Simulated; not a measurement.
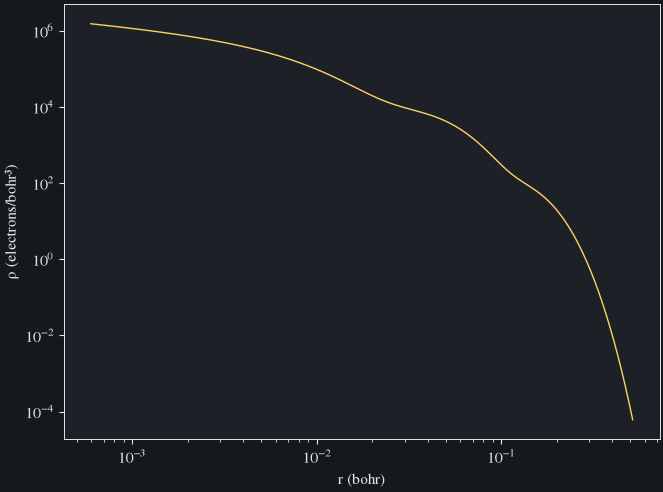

Po⁷²⁺ (Z = 84, 12 electrons); electrons: [Ne] 3s2. All numbers are computed, not measured: Dirac Kohn-Sham, PBEsol, spin-unpolarised, spherical densities, point nucleus (the in-house radial solver).

The plot shows the electron density ρ(r) on a logarithmic scale.

Read the plot.

Answer. The density falls from 1.5×10⁶ electrons/bohr³ at the inner end (r = 0.00060 bohr) to 0.001 at r = 0.453 bohr, a common measure of the size of an atom or ion. The highest occupied orbital, 3s (⟨r⟩ = 0.155 bohr, −9515 eV), is also the most diffuse and sets the fall-off far out: over the last part drawn ln ρ falls by 44 per bohr, against 2√(−2ε) = 53 for the pure exponential. The steps in the slope mark the shells; the radial density has its minima at 0.022 bohr.

The run behind this took 0.06 s on one thread (processor not recorded).
